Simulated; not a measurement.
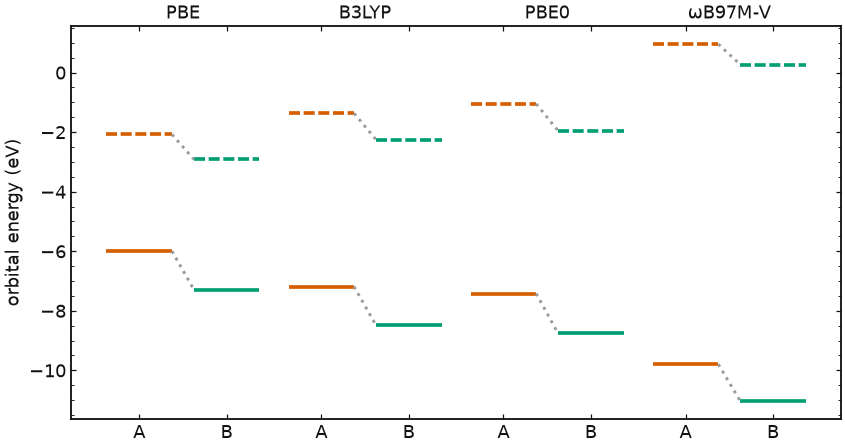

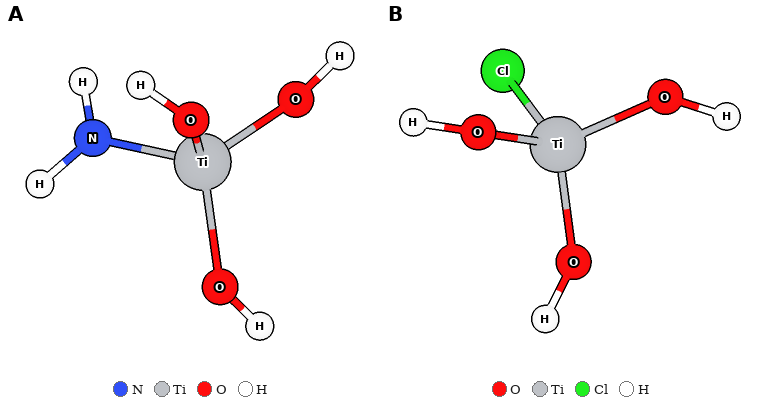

One change: A, TiNH₅O₃ (SMILES [NH2][Ti]([OH])([OH])[OH]), becomes B, TiH₃O₃Cl (SMILES [OH][Ti]([OH])([OH])[Cl]). NH₂ on Ti is replaced by Cl. HOMO (solid) and LUMO (dashed) computed in def2-TZVPP at PBE0-D4/def2-TZVP geometries, both minima by their frequencies, gas phase. Empty levels above zero depend strongly on the basis.

### What does the change do to HOMO and LUMO?

PBE: the HOMO falls by 1.29 eV, the LUMO falls by 0.83 eV, and the separation goes from 3.92 to 4.38 eV. B3LYP: the HOMO falls by 1.30 eV, the LUMO falls by 0.88 eV, and the separation goes from 5.82 to 6.24 eV. PBE0: the HOMO falls by 1.34 eV, the LUMO falls by 0.91 eV, and the separation goes from 6.37 to 6.81 eV. ωB97M-V: the HOMO falls by 1.23 eV, the LUMO falls by 0.69 eV, and the separation goes from 10.75 to 11.30 eV.

### Do the functionals agree on the effect?

They agree on the direction for both levels; the HOMO shift lies between −1.34 and −1.23 eV and the LUMO shift between −0.91 and −0.69 eV, while the separations themselves differ by up to 6.9 eV between functionals.
